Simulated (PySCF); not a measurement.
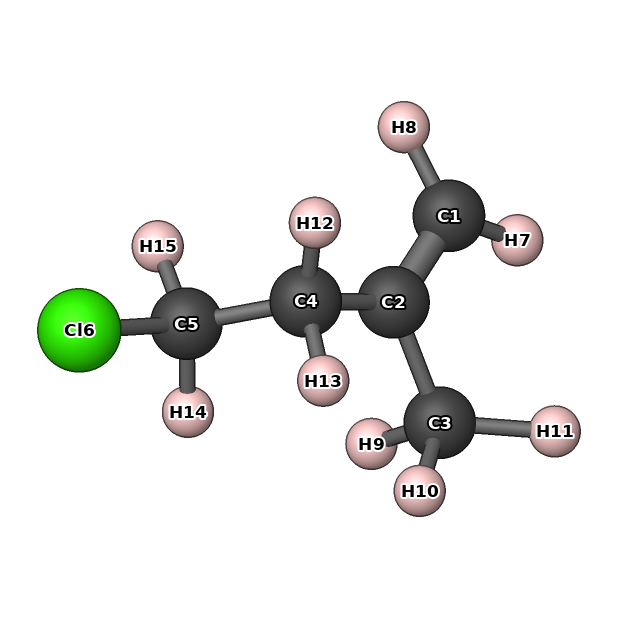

The thickness of each stick grows with its Mayer bond order. Geometry: a distorted geometry made from a computed GFN2-xTB structure, not a minimum. Computed with PBE0/pcSseg-1 (PySCF 2.14.0).

Question: Which bond has the highest Mayer bond order?

Answer: C1–C2, 1.95, at a length of 1.328 Å.

List the Mayer bond orders of C1–C2, C1–H7, C1–H8, C2–C3, C2–C4, C3–H9, C3–H10, C3–H11, C4–C5, C4–H12, C4–H13, C5–Cl6, C5–H14, C5–H15.

```tsv
bond	Mayer order	length (Å)
C1–C2	1.95	1.328
C1–H7	0.94	1.123
C1–H8	0.95	1.143
C2–C3	0.98	1.549
C2–C4	0.99	1.529
C3–H9	0.94	1.213
C3–H10	0.94	1.281
C3–H11	0.94	1.335
C4–C5	0.98	1.516
C4–H12	0.94	1.117
C4–H13	0.93	1.172
C5–Cl6	0.96	1.887
C5–H14	0.93	1.148
C5–H15	0.93	1.176
```

Cost: the PBE0/pcSseg-1 NMR shielding run behind this (15 atoms in its input) took 20 s of wall time on one thread of Intel Xeon Platinum 8488C, with a peak memory of 0.73 GiB. The host was shared, so the time is rough.
